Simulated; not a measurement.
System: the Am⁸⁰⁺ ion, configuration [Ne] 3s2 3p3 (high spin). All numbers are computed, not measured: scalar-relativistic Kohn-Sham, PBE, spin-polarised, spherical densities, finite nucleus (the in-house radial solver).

```
Z 95
configuration [Ne] 3s2 3p3
relativity scalar-relativistic
functional pbe,pbe
spin polarised
nucleus finite rms 5.9048 fm
c 137.035999084
```

Wanted: the radial spin density.

The curve integrates to 3 unpaired electrons, held by 3p (+3). Its largest value, 27.6 electrons/bohr, lies near r = 0.13 bohr. Regions of the opposite sign are negligible.

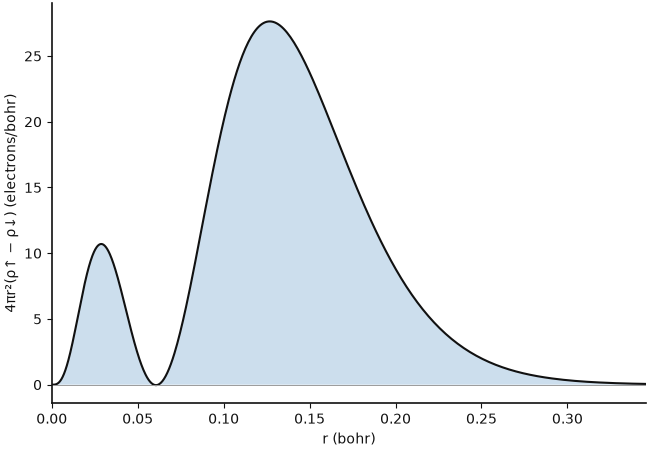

Cost: the run behind this took 0.1 s of wall time on one thread (processor not recorded).
